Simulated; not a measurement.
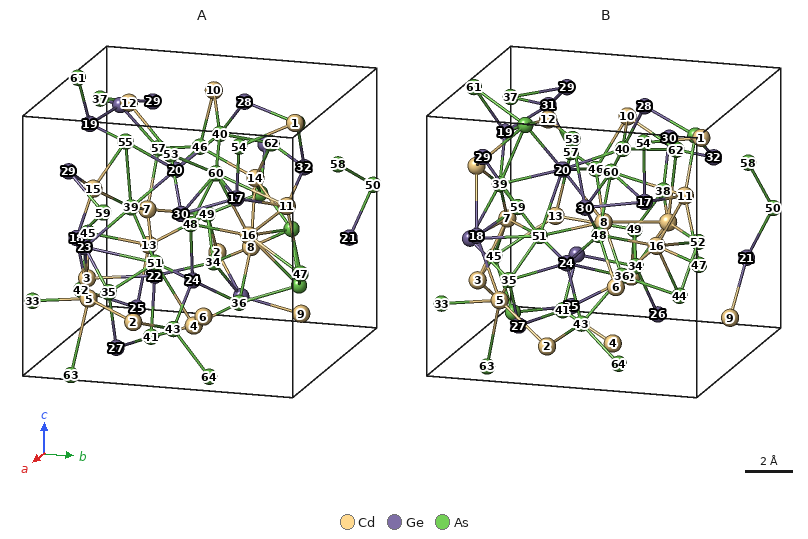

Two geometries of an amorphous cell of composition Cd$_{16}$Ge$_{16}$As$_{32}$, drawn at one scale. One is the start of a relaxation, the other its converged end. The picture is a ball-and-stick view of the cell of the calculation (origin shifted), seen slightly off an axis.

Theory: DFT, PBEsol, PAW, plane waves. (plane-wave cutoff 420 eV; k-point mesh 1 × 1 × 1; no spin polarisation; atoms relaxed in a fixed cell; force threshold 0.03 eV/Å; at most 80 steps)

Which one is relaxed?

Structure A is the relaxed one. Over 48 geometry steps the energy falls by 213 meV per atom. Largest force component: 1.5 eV/Å at the start, 0.03 eV/Å at the end. A Cd atom moves most: 2.57 Å along [−2 3 −2]. Largest moves by element: Cd 2.57 Å, As 1.83 Å, Ge 1.50 Å. The cell doesn't change. Near-neighbour distances that change, for instance: As–Cd 5.776 → 2.880 Å, As–Cd 2.763 → 5.337 Å, As–Cd 5.775 → 3.247 Å, As–Cd 2.659 → 5.136 Å. New near contacts form: As–Cd (3.48 → 2.56 Å), As–Cd (3.96 → 2.63 Å), As–Cd (3.96 → 2.77 Å), As–Cd (4.16 → 2.71 Å). Near contacts open: As–Cd (2.66 → 5.14 Å), As–Cd (2.67 → 3.61 Å), As–Cd (2.76 → 5.34 Å), As–Cd (2.80 → 4.36 Å). Among the angles between lasting bonds that change: Cd–Cd–As 84.0° → 151.8°, Cd–As–As 126.8° → 75.1°, Cd–Ge–As 70.9° → 121.8°.

The PBEsol relaxation behind this (64 atoms in its input) took 62 s (wall time) on one NVIDIA GB300 GPU, with 8 threads of Arm Neoverse V2. Command: `dft run in.yaml --threads 8 --pin off --max-ram 118750MiB --runs-dir r --events-out ev --progress --plain --backend cuda --devices 0,`. The host was shared, so the time is rough. The program was a development build.
